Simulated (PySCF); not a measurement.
# C$_{2}$HF$_{5}$: one change and its effect

System: C$_{2}$HF$_{5}$ (pentafluoroethane).
Method of the first run: TDDFT PBE0/def2-SVP, vertical, gas phase, core orbitals frozen in the response (PySCF 2.14.0).

The geometry comes from this level: PBE0-D3(BJ)/def2-SVP. Text and figures count atoms from 1; the logs count them from 0 in places.

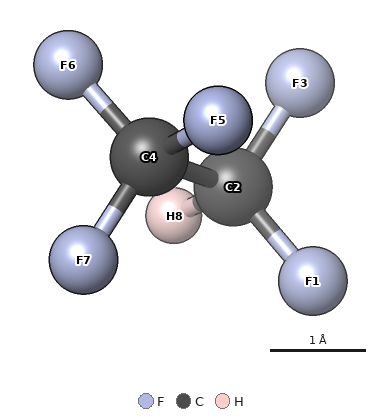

Fig. 1: The input geometry (ball-and-stick view, seen at a tilt; atoms are numbered from 1 in the order of the input). Bond lengths as drawn: C–C 1.53 Å, C–F 1.32 to 1.34 Å and C–H 1.10 Å.

Input file, the first run:
```
{"job": {"kind": "uv", "xc": "PBE0", "basis": "def2-SVP"}, "charge": 0, "multiplicity": 1}
F     -0.090836    -1.731716     0.183181
C      0.349673    -0.594849    -0.369516
F      1.668664    -0.486444    -0.171230
C     -0.351250     0.586835     0.303370
F     -0.093376     0.624865     1.601418
F      0.060637     1.723826    -0.248935
F     -1.663923     0.481189     0.127936
H      0.134543    -0.597140    -1.452361
```

The first line tells a small driver script what to run in PySCF; the rest is the geometry in Å.

Hardware: 1 CPU thread, shared host.

Output (the first run):
```
coarse grid: 8224 points
cycle   1  E = -574.7567785506  dE =  1.198e+00  |g| = 1.093e+00  |ddm| = 2.937e+00
cycle   2  E = -574.5128411990  dE =  2.439e-01  |g| = 1.666e+00  |ddm| = 1.749e+00
cycle   3  E = -574.9604383909  dE = -4.476e-01  |g| = 3.823e-02  |ddm| = 1.073e+00
cycle   4  E = -574.9606139375  dE = -1.755e-04  |g| = 2.056e-02  |ddm| = 3.685e-02
cycle   5  E = -574.9606717900  dE = -5.785e-05  |g| = 8.140e-03  |ddm| = 1.813e-02
cycle   6  E = -574.9606821544  dE = -1.036e-05  |g| = 9.547e-04  |ddm| = 5.444e-03
cycle   7  E = -574.9606822972  dE = -1.428e-07  |g| = 3.047e-04  |ddm| = 8.897e-04
final grid: 85808 points
cycle   8  E = -575.0339110638  dE = -2.651e-05  |g| = 5.987e-03  |ddm| = 1.432e-02
cycle   9  E = -575.0339055224  dE =  5.541e-06  |g| = 8.470e-03  |ddm| = 9.600e-03
cycle  10  E = -575.0339175727  dE = -1.205e-05  |g| = 3.116e-04  |ddm| = 5.286e-03
cycle  11  E = -575.0339175913  dE = -1.858e-08  |g| = 1.132e-04  |ddm| = 3.884e-04
cycle  12  E = -575.0339175936  dE = -2.296e-09  |g| = 2.606e-05  |ddm| = 1.007e-04
cycle  13  E = -575.0339175937  dE = -8.868e-11  |g| = 1.104e-05  |ddm| = 2.421e-05
converged SCF energy = -575.0339175937

Static polarisability (au): isotropic 22.153, principal 21.470 22.371 22.618

Singlet excitations
state   eV       nm        f      main configurations
  1  10.7174    115.7   0.00229   H->L+1 0.98
  2  10.7546    115.3   0.12121   H->L 0.94
  3  11.7833    105.2   0.02369   H->L+2 0.92
  4  12.4460     99.6   0.00017   H-1->L 0.67, H-2->L+1 0.20
  5  12.5203     99.0   0.01726   H-1->L+1 0.46, H-2->L 0.38, H-3->L+1 0.11
  6  12.6396     98.1   0.02680   H-2->L 0.54, H-1->L+1 0.41
  7  12.7512     97.2   0.00022   H-3->L 0.81
  8  12.8852     96.2   0.03072   H-2->L+1 0.44, H-1->L 0.26, H-4->L 0.16
  9  12.9191     96.0   0.00091   H-3->L+1 0.79, H-1->L+1 0.09
 10  13.1159     94.5   0.01794   H-4->L 0.62, H-2->L+1 0.11, H-1->L+2 0.10

Triplet excitations (Tamm-Dancoff, eV): 9.8447 9.9487 10.8943 11.7007
```

The input of the second run differs as follows (lines with − go, lines with + come):
```diff
-"basis": "def2-SVP"
+"basis": "6-31G*"
```

How does the second run compare with the first run?

The total energy of the second run is 266.8 kcal/mol lower, which measures the change of settings and not a stability. The HOMO goes from −10.29 to −9.95 eV. The LUMO goes from 2.00 to 2.77 eV. The dipole moment goes from 1.45 to 1.32 D. The strongest computed line goes from 10.75 to 11.05 eV (the strongest in each run, whichever transition that is). The SCF takes 12 iterations against 13. The basis functions go from 103 to 100.

Output (the second run):
```
coarse grid: 8224 points
cycle   1  E = -575.2416081328  dE =  1.241e+00  |g| = 1.097e+00  |ddm| = 2.769e+00
cycle   2  E = -574.9836243286  dE =  2.580e-01  |g| = 1.703e+00  |ddm| = 1.547e+00
cycle   3  E = -575.4454562577  dE = -4.618e-01  |g| = 3.000e-02  |ddm| = 9.727e-01
cycle   4  E = -575.4455646171  dE = -1.084e-04  |g| = 2.089e-02  |ddm| = 3.445e-02
cycle   5  E = -575.4456309229  dE = -6.631e-05  |g| = 6.898e-03  |ddm| = 1.611e-02
cycle   6  E = -575.4456383898  dE = -7.467e-06  |g| = 8.290e-04  |ddm| = 4.439e-03
final grid: 85808 points
cycle   7  E = -575.4591431577  dE = -2.353e-05  |g| = 7.394e-03  |ddm| = 1.543e-02
cycle   8  E = -575.4591339355  dE =  9.222e-06  |g| = 1.072e-02  |ddm| = 1.051e-02
cycle   9  E = -575.4591526110  dE = -1.868e-05  |g| = 2.147e-04  |ddm| = 5.881e-03
cycle  10  E = -575.4591526186  dE = -7.616e-09  |g| = 1.165e-04  |ddm| = 2.674e-04
cycle  11  E = -575.4591526207  dE = -2.137e-09  |g| = 3.294e-05  |ddm| = 1.013e-04
cycle  12  E = -575.4591526209  dE = -1.505e-10  |g| = 9.998e-06  |ddm| = 2.368e-05
converged SCF energy = -575.4591526209

Static polarisability (au): isotropic 23.276, principal 22.867 23.377 23.584

Singlet excitations
state   eV       nm        f      main configurations
  1  10.7094    115.8   0.00323   H->L 0.97
  2  11.0451    112.3   0.07943   H->L+1 0.91
  3  12.2169    101.5   0.07013   H->L+2 0.85
  4  12.5381     98.9   0.02185   H-1->L 0.71, H-3->L 0.14
  5  12.5884     98.5   0.00297   H-2->L 0.47, H-1->L+1 0.40
  6  12.8088     96.8   0.01570   H-3->L 0.45, H-2->L+1 0.27, H-1->L 0.20
  7  12.9390     95.8   0.00072   H-3->L+1 0.82
  8  12.9668     95.6   0.00590   H-2->L+1 0.57, H-3->L 0.31
  9  13.1017     94.6   0.04166   H-1->L+1 0.45, H-2->L 0.27, H-4->L+1 0.14
 10  13.1149     94.5   0.02980   H-4->L 0.84

Triplet excitations (Tamm-Dancoff, eV): 9.9277 10.0837 11.1458 11.7016
```

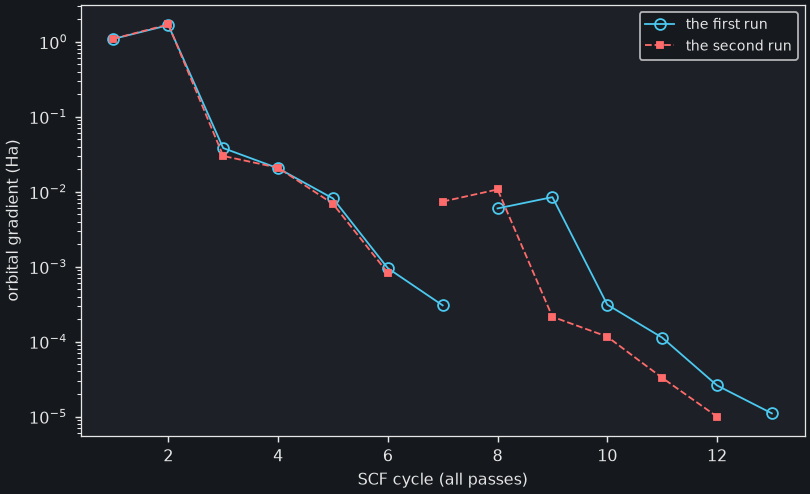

Fig. 2: Convergence of the two runs: orbital gradient against the SCF cycle. A break in a curve parts two SCF passes (coarse and final grid). The first run takes 13 cycles in all, and the second run takes 12.

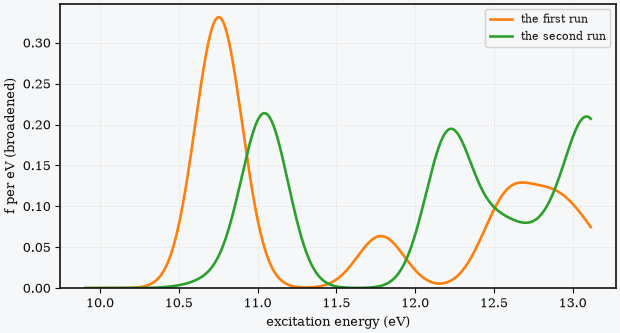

Fig. 3: Absorption of the two runs from their computed states, each broadened by a Gaussian of 0.35 eV full width; the range ends where the shorter list of states ends.

The two runs side by side:

| quantity | the first run | the second run |
| --- | --- | --- |
| outcome | converged | converged |
| total energy (hartree) | −575.033918 | −575.459153 |
| HOMO (eV) | −10.29 | −9.95 |
| LUMO (eV) | 2.00 | 2.77 |
| dipole moment (D) | 1.45 | 1.32 |
| lowest excitation (eV) | 10.72 | 10.71 |
| SCF iterations | 13 | 12 |
| strongest computed line (eV) | 10.75 | 11.05 |
| basis functions | 103 | 100 |
| wall time (shared host) | 9.8 s | 9.1 s |
